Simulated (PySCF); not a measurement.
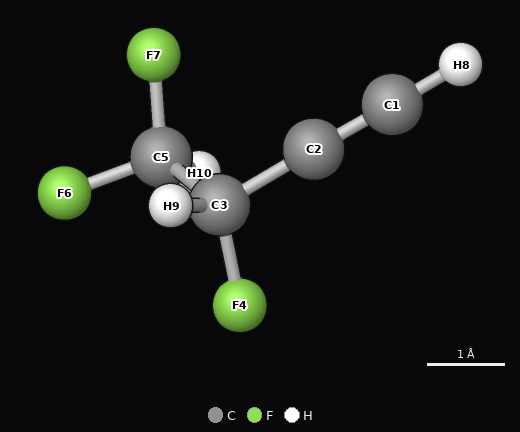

*The structure as given in the input (ball-and-stick view, seen at a tilt; atoms are numbered from 1 in the order of the input).*

## Run report: C4H3F3, excited-state calculation

The run: excited-state calculation of C4H3F3. Method and program: TDDFT CAM-B3LYP/def2-SVPD, vertical, gas phase, core orbitals frozen in the response (PySCF 2.14.0).

The geometry comes from this level: GFN2-xTB.

Input file:
```
{"job": {"kind": "uv", "xc": "CAM-B3LYP", "basis": "def2-SVPD", "nstates": 8, "ntriplets": 3}, "charge": 0, "multiplicity": 1}
C      2.090494     0.957138    -0.136464
C      1.167776     0.196264    -0.131002
C      0.042751    -0.720637    -0.164405
F      0.113846    -1.538797    -1.270559
C     -1.281928     0.061011    -0.245846
F     -2.329884    -0.748772     0.012808
F     -1.307896     1.032477     0.692148
H      2.903774     1.619916    -0.116496
H      0.038632    -1.373114     0.720335
H     -1.428683     0.519167    -1.235889
```

The first line tells a small driver script what to run in PySCF; the rest is the geometry in Å.

Hardware: 1 CPU thread, shared host.

Command:
```bash
OMP_NUM_THREADS=1 python <driver script> task.json out
```

Log:
```
coarse grid: 9464 points
cycle   1  E = -452.9987623482  dE =  1.075e+00  |g| = 8.576e-01  |ddm| = 8.676e+00
cycle   2  E = -452.9340107902  dE =  6.475e-02  |g| = 1.112e+00  |ddm| = 2.493e+00
cycle   3  E = -453.1362670718  dE = -2.023e-01  |g| = 9.445e-02  |ddm| = 1.187e+00
cycle   4  E = -453.1374916994  dE = -1.225e-03  |g| = 5.645e-02  |ddm| = 2.028e-01
cycle   5  E = -453.1381909295  dE = -6.992e-04  |g| = 1.661e-02  |ddm| = 1.506e-01
cycle   6  E = -453.1382510305  dE = -6.010e-05  |g| = 3.131e-03  |ddm| = 3.179e-02
cycle   7  E = -453.1382535061  dE = -2.476e-06  |g| = 7.196e-04  |ddm| = 1.020e-02
final grid: 95760 points
cycle   8  E = -453.2076653834  dE = -2.692e-05  |g| = 5.040e-03  |ddm| = 7.775e-02
cycle   9  E = -453.2076632451  dE =  2.138e-06  |g| = 6.411e-03  |ddm| = 1.073e-02
cycle  10  E = -453.2076695984  dE = -6.353e-06  |g| = 2.458e-04  |ddm| = 4.849e-03
cycle  11  E = -453.2076696033  dE = -4.899e-09  |g| = 2.104e-04  |ddm| = 9.456e-04
cycle  12  E = -453.2076696124  dE = -9.168e-09  |g| = 6.396e-05  |ddm| = 3.396e-04
cycle  13  E = -453.2076696134  dE = -1.005e-09  |g| = 1.147e-05  |ddm| = 1.266e-04
cycle  14  E = -453.2076696135  dE = -2.660e-11  |g| = 5.385e-06  |ddm| = 1.714e-05
```

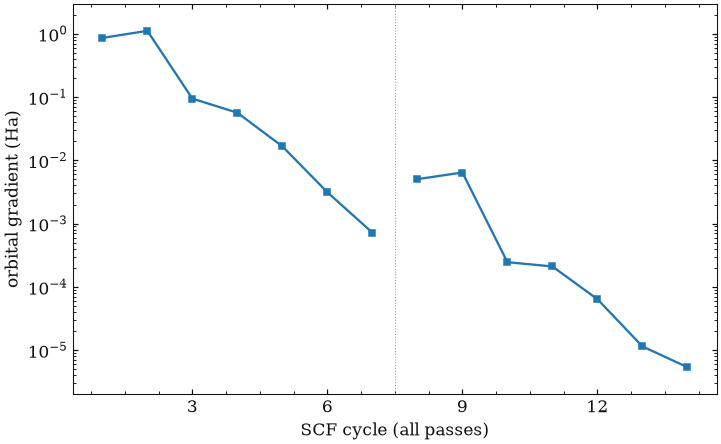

*Convergence of the self-consistent field: orbital gradient against the SCF cycle. The dotted line marks the change from a coarse to the final integration grid.*

The first 7 cycles use a coarse grid, the final grid takes over at cycle 8, and the field converges after 14 cycles in all.

```
converged SCF energy = -453.2076696135

Static polarisability (au): isotropic 48.618, principal 39.599 42.436 63.820

Singlet excitations
state   eV       nm        f      main configurations
  1   6.2493    198.4   0.00054   H->L 0.87
  2   6.7599    183.4   0.00256   H-1->L 0.51, H->L+1 0.20, H->L+2 0.19
  3   6.9906    177.4   0.00064   H-1->L+1 0.46, H-1->L+2 0.42
  4   8.3641    148.2   0.06834   H->L+1 0.52, H->L+2 0.33, H->L+3 0.09
  5   8.5961    144.2   0.07084   H-1->L+1 0.42, H-1->L+2 0.41, H-1->L+3 0.10
  6   8.8397    140.3   0.01820   H-2->L 0.73
  7   9.1161    136.0   0.23178   H->L+4 0.40, H->L+2 0.23, H-1->L 0.11
  8   9.3049    133.2   0.01917   H->L+3 0.70, H->L+5 0.08

Triplet excitations (Tamm-Dancoff, eV): 5.3115 5.7193 5.8818
```

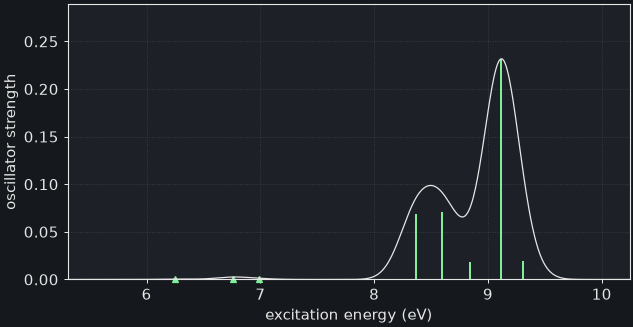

*Computed excitations as sticks (degenerate states added up, dark ones marked on the axis), with a Gaussian envelope of 0.35 eV full width at half maximum, scaled to the tallest.*

Of the 8 states the lowest lies at 6.25 eV (f = 0.001); the strongest line is at 9.12 eV, or 136 nm (f = 0.232).

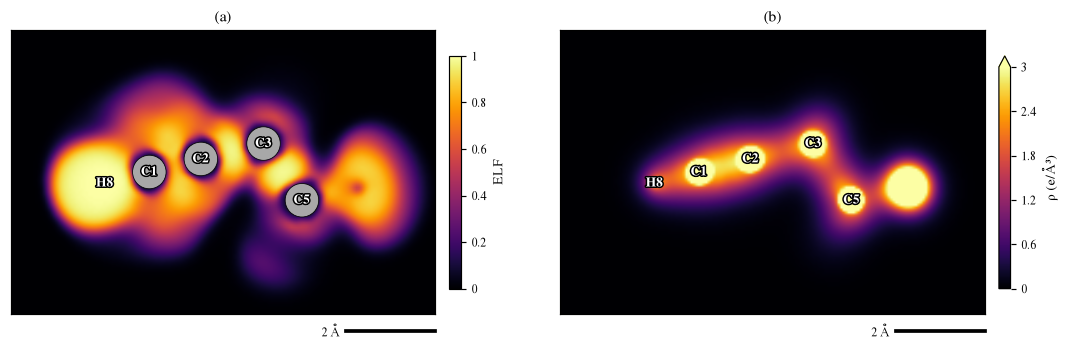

*(a) ELF; (b) total electron density on the plane of atoms C2, C3 and C5. Grey discs, where drawn, cover atomic cores.*

The plane passes through C and H nuclei.

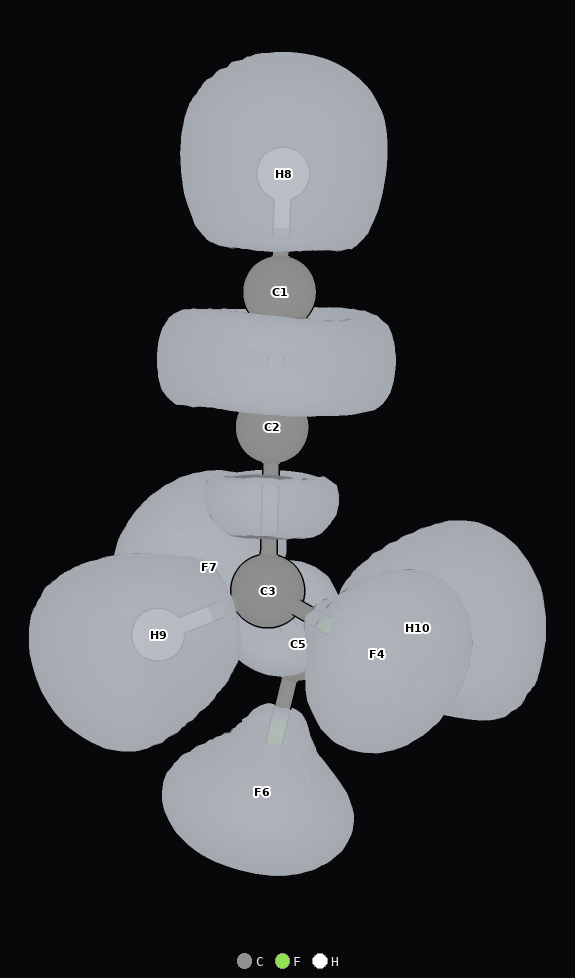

*Isosurface of the ELF at 0.75 (grey), seen at an oblique angle. Only the valence region is drawn (cores and ρ < 0.01 e/Å³ removed).*

Values along some short contacts: C–C (1.20 Å): the ELF peaks at about 0.80 between the atoms; a multiple bond by its length, whose ELF region spreads away from the axis. C–F (1.35 Å): the ELF peaks at about 0.85 between the atoms (a polar covalent bond).

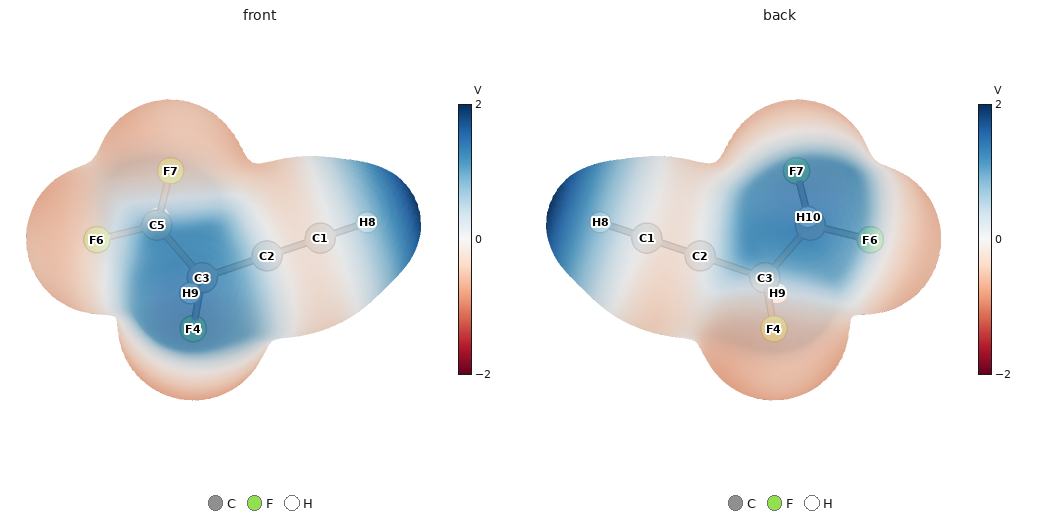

*The molecular electrostatic potential painted on the density surface at 0.002 e/bohr³, seen face on and from behind; red is negative and blue positive.*

Summary:

```json
{"quantity": "outcome", "value": "converged"}
{"quantity": "total energy", "value": "−453.207670 hartree"}
{"quantity": "HOMO", "value": "−10.11 eV"}
{"quantity": "LUMO", "value": "0.71 eV"}
{"quantity": "dipole moment", "value": "1.82 D"}
{"quantity": "mean polarisability", "value": "48.62 a.u."}
{"quantity": "lowest singlet excitation", "value": "6.25 eV"}
{"quantity": "wall time", "value": "47 s"}
{"quantity": "peak memory", "value": "0.74 GiB"}
```

Hardware: one thread of Arm Neoverse N1. The machine was shared with other jobs.
